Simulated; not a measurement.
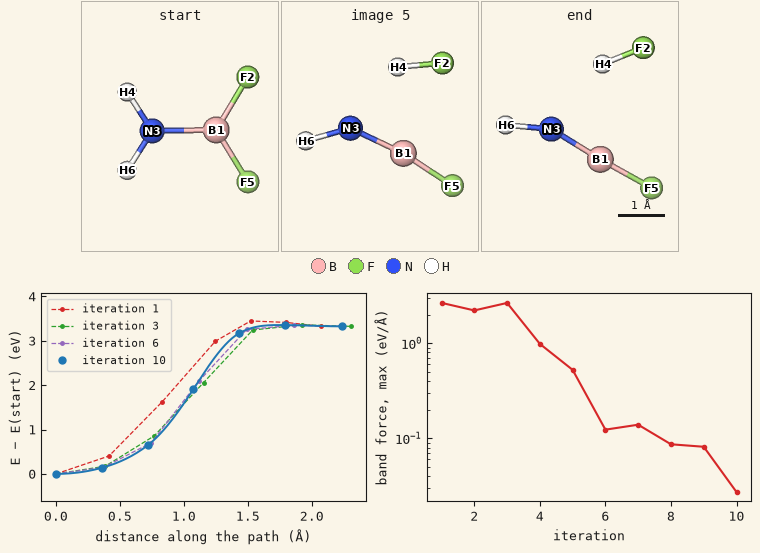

A search for the minimum-energy path of BNH$_{2}$F$_{2}$ by the nudged elastic band. Images are numbered from 0 (start) to 6 (end). The plot follows the band through its iterations. A ball-and-stick model, seen face on.

Method: RKS PBE-D4/def2-SVP. Settings: 5 movable images; climbing image; force threshold 0.05 eV/Å; iteration limit 60; starting path through a guess of the saddle point.

Q: Did the band converge, and can the barrier be trusted?

A: The result is final at these settings. The band converged in 10 iterations. The largest component of the band force went from 2.7 to 0.027 eV/Å. The climbing image converged on the top of the path. Its vibrational analysis gives one imaginary mode (161i cm⁻¹), as a transition state must have. So low a barrier is close to what the force threshold can resolve. The first iteration put the highest image at 3.45 eV. Forward barrier 3.35 eV, backward barrier 0.03 eV, with image 5 at the top; the reaction energy is +3.33 eV.

Cost: 67 s on 1 thread of Arm Neoverse V1, on a shared host, peak memory 0.11 GiB.
